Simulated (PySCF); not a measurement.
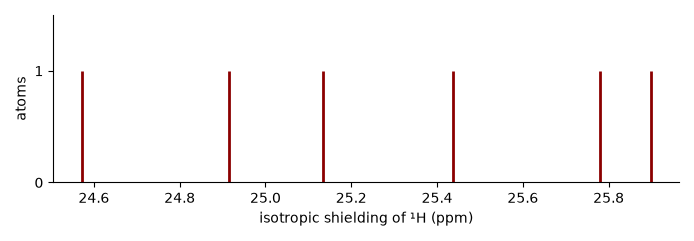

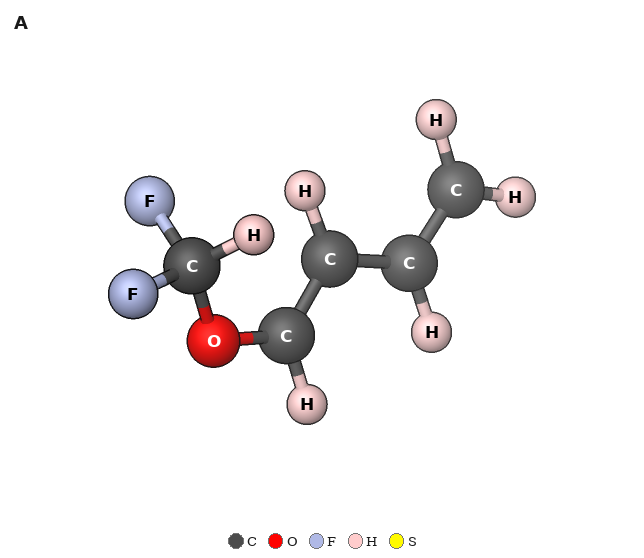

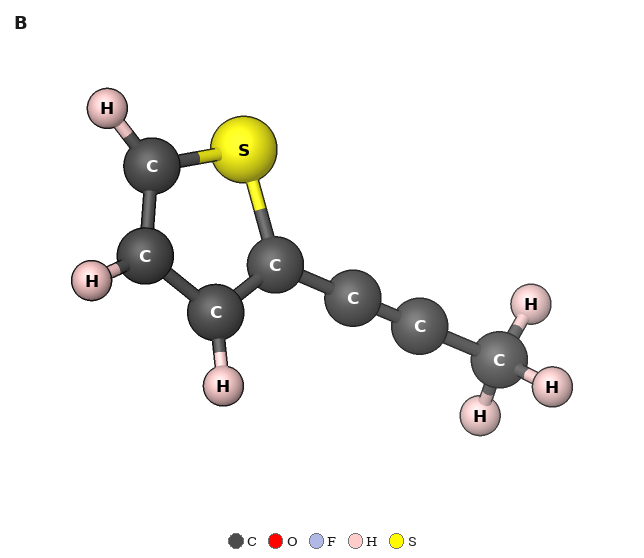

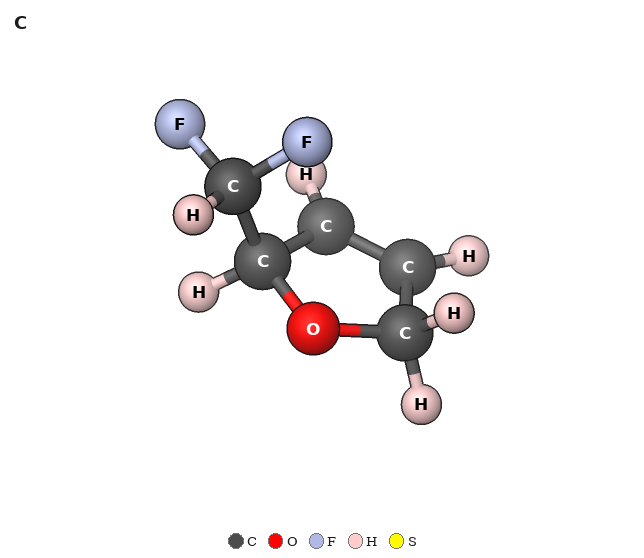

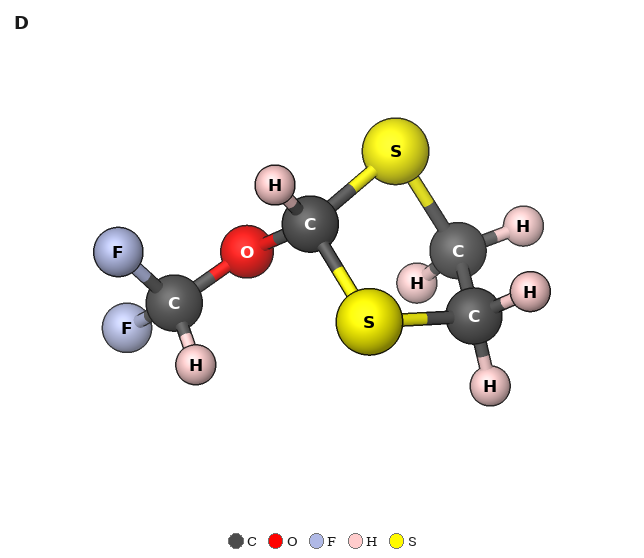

The sticks are computed shieldings of one of the molecules, for one fixed geometry (PBE0-D3(BJ)/def2-SVP) with near-equal lines merged to their mean. Low shielding means a high chemical shift. Method: GIAO PBE0/pcSseg-1 NMR shielding, non-relativistic, IEF-PCM benzene (PySCF 2.14.0).

> Which molecule gives this pattern?

A, `C=C/C=C/OC(F)F`. Its 6 H atoms give lines at 24.57, 24.92, 25.13, 25.44, 25.78, 25.90 ppm.

Cost: 4 timed runs behind this (PBE0/pcSseg-1 NMR shielding; inputs of 14 to 15 atoms) needed 29 to 63 s of wall time each, on one thread (processor not recorded).
